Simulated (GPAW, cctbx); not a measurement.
# Structure factors of AlPt by PBE, LDA and SCAN

AlPt (space group Pm3̄m, No. 221), a = 3.094 Å. The same cell was run with PBE, LDA and SCAN in GPAW, and the bars show how far three structure factors of the conventional cell lie from those by PBE. The cell and the atoms were relaxed with PBE first. Core electrons are frozen as in free atoms, for SCAN as in those by PBE.

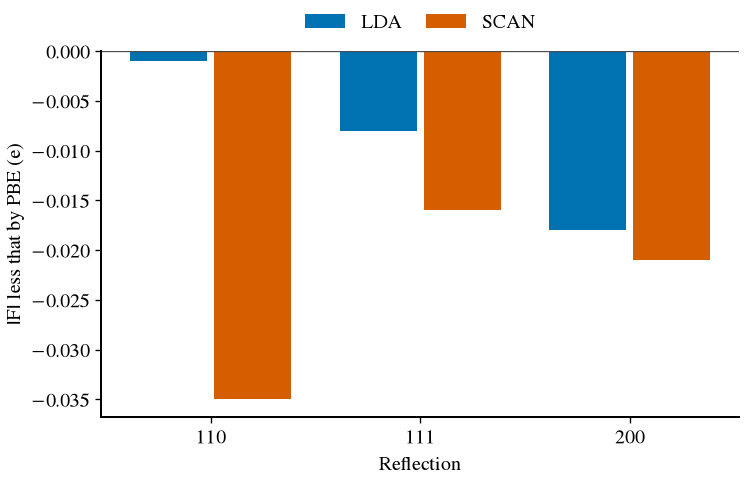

| functional | F(110) (e) | F(111) (e) | F(200) (e) |
| --- | --- | --- | --- |
| PBE | 72.446 | 51.840 | 64.404 |
| LDA | 72.445 | 51.832 | 64.386 |
| SCAN | 72.411 | 51.824 | 64.383 |

The largest difference is −0.035 e, by SCAN on 110. For comparison, bonding itself changes |F| of 110 by −0.253 e with PBE, so the choice of functional is a small correction to it.

Unless a measurement is named, the values are calculated.

Run times and hardware (AlPt), all on 1 thread of Intel Xeon at 2.80GHz (Skylake/Cascade Lake), shared host:

| program | run | level | atoms | k-mesh | cutoff | runs | wall time |
| --- | --- | --- | --- | --- | --- | --- | --- |
| GPAW | SCF and density | PBE | 2 | 8×8×8 | 450 eV | 1 | 19 s |
| cctbx | structure factors | – | – | – | – | 3 | 0.46 to 1.2 s each |
| GPAW | SCF and density | LDA | 2 | 8×8×8 | 450 eV | 1 | 13 s |
| GPAW | SCF and density | SCAN | 2 | 8×8×8 | 450 eV | 1 | 59 s |

Each time is that of one step. Some steps read the files of earlier runs, which need not all be listed here.
